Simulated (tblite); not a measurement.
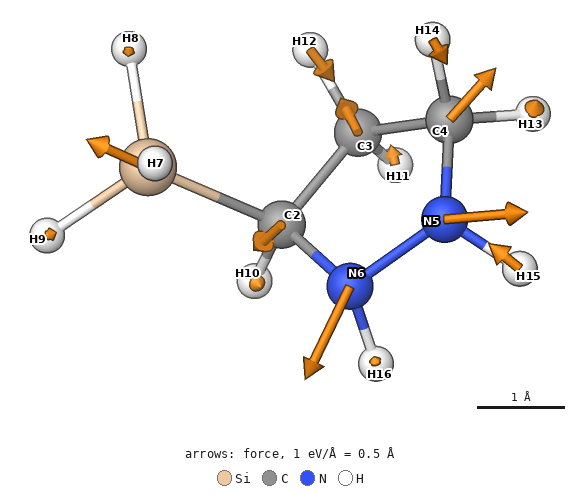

Starting geometry of C$_{3}$H$_{10}$N$_{2}$Si with the computed forces as orange arrows. The picture is a ball-and-stick view, seen at a tilt.

Method: tblite 0.8.0, GFN2-xTB geometry optimisation, gas phase. 

Is this structure relaxed? If not, where do the atoms go?

Answer. It isn't relaxed: the largest force vector, on an N atom, is 2.43 eV/Å. The final displacements have little in common with the starting forces (cosine between the two patterns 0.07). After 125 geometry steps the energy has fallen by 12.7 kcal/mol. The atom that moves furthest after the best rigid fit is an H atom (1.15 Å). Largest moves by element: H 1.15 Å, N 0.46 Å, C 0.24 Å, Si 0.08 Å. Some distances before and after: C–Si 1.858 → 1.912 Å, C–C 1.500 → 1.546 Å, N–N 1.391 → 1.421 Å, H–N 1.045 → 1.015 Å. Bond angles that change, for instance: C–N–N 109.4° → 100.7°, C–C–N 108.1° → 103.3°, H–Si–H 105.7° → 110.6°. Among other motions, torsion angles change about C–Si by about 50°, N–N by about 40°, C–N by about 40°. The run took 0.71 s on 1 thread of Arm Neoverse V1, on a shared host.
